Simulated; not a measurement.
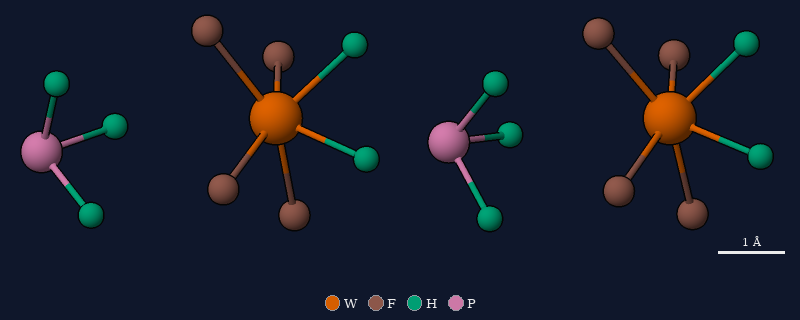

Two geometries of WPH₅F₄, drawn at one scale. One is the start of a relaxation, the other its converged end. Style: ball-and-stick. Shown at a tilt.

Theory: RKS PBE/def2-SVP. (no spin polarisation; force threshold 0.03 eV/Å; at most 50 steps)

Which geometry has the lower energy?

The left one is the relaxed one. The run was meant to prepare an end point of a later path (reaction) calculation, from a guessed geometry; whether the relaxed structure still is that end point isn't judged here. After 9 accepted moves (11 points after the start) the energy has fallen by 1.67 kcal/mol. The largest force component goes from 0.48 to 0.014 eV/Å. The line search rejected the trial steps at points 4, 7 of the run, counted from 0. The forces were under the threshold at step 6 (counted from 0), but the run went on from there. An H atom moves most after the best rigid fit: 0.60 Å. Largest moves by element: H 0.60 Å, P 0.25 Å, F 0.14 Å, W 0.10 Å. Near-neighbour distances that change, for instance: H–W 2.760 → 3.445 Å, F–W 1.868 → 1.880 Å, H–P 1.430 → 1.440 Å. Cost: 27 s on 4 threads of Arm Neoverse V1, with other jobs on the host, peak memory 0.2 GiB.
